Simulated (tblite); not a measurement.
# C2H5B: frequency calculation

C2H5B, SMILES BC=C, computed with GFN2-xTB harmonic vibrations, gas phase (tblite 0.8.0).

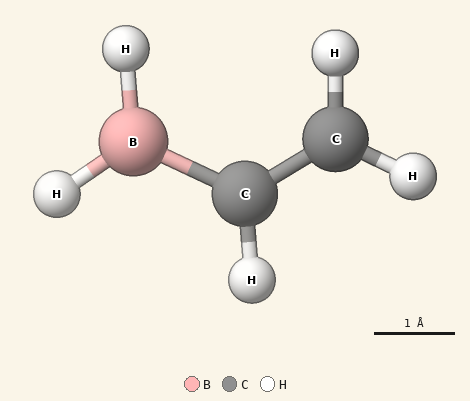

The structure (ball-and-stick view, seen at a tilt).

## The input
```
{"job": {"kind": "ir", "xc": "GFN2-xTB", "basis": "xTB"}, "charge": 0, "multiplicity": 1}
B      1.308711     0.040114     0.096995
C     -0.141466    -0.487367     0.103118
C     -1.208123     0.280977    -0.128963
H      2.202148    -0.684858     0.307639
H      1.512056     1.171609    -0.118847
H     -0.330869    -1.537145     0.305878
H     -1.104535     1.334324    -0.338059
H     -2.219809    -0.098828    -0.121411
```

The first line tells a small driver script what to run in tblite; the rest is the geometry in Å.

Launched with:
```bash
OMP_NUM_THREADS=1 python <driver script> task.json out
```

## Log
```
mode    cm-1     km/mol
  1     135.4      0.63
  2     369.1      0.06
  3     458.4      0.27
  4     825.0     12.45
  5     829.1    175.97
  6     928.3     15.53
  7     939.3     21.30
  8    1039.6     14.75
  9    1077.9      1.40
 10    1205.8     79.07
 11    1306.6      4.08
 12    1412.9     10.64
 13    1638.4     52.75
 14    2637.5    110.77
 15    2669.7    146.29
 16    3020.7     56.12
 17    3067.6     34.00
 18    3099.5     49.64
ZPE 159.466  H(298)-E 173.581  G(298)-E 93.272 kJ/mol  S 269.36 J/(mol K)
```

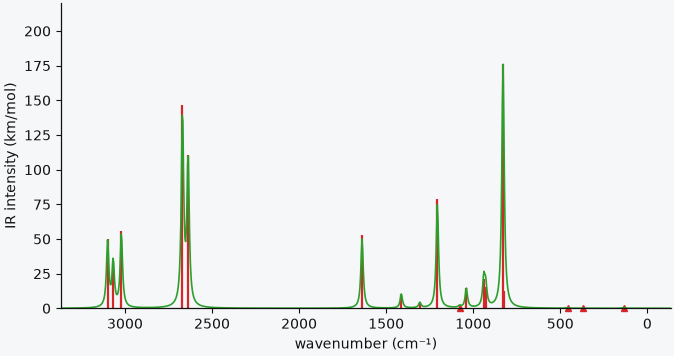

Harmonic infrared spectrum, unscaled: sticks (degenerate modes added up, dark ones marked on the axis) with a Lorentzian envelope of 16 cm⁻¹ full width, scaled to the tallest stick. 18 modes from 135 to 3100 cm⁻¹, none imaginary. The strongest line is at 829 cm⁻¹ (176 km/mol).

## Results in brief

```json
{"quantity": "outcome", "value": "converged"}
{"quantity": "total energy", "value": "−217.8587 eV"}
{"quantity": "zero-point energy", "value": "38.1130 kcal/mol"}
{"quantity": "hardware", "value": "1 CPU thread, shared host"}
{"quantity": "peak memory", "value": "0.19 GiB"}
```

The GFN2-xTB harmonic vibrations run behind this (8 atoms in its input) needed 0.09 s of wall time on one thread of Arm Neoverse V2. The machine was shared with other jobs, which can slow a run.
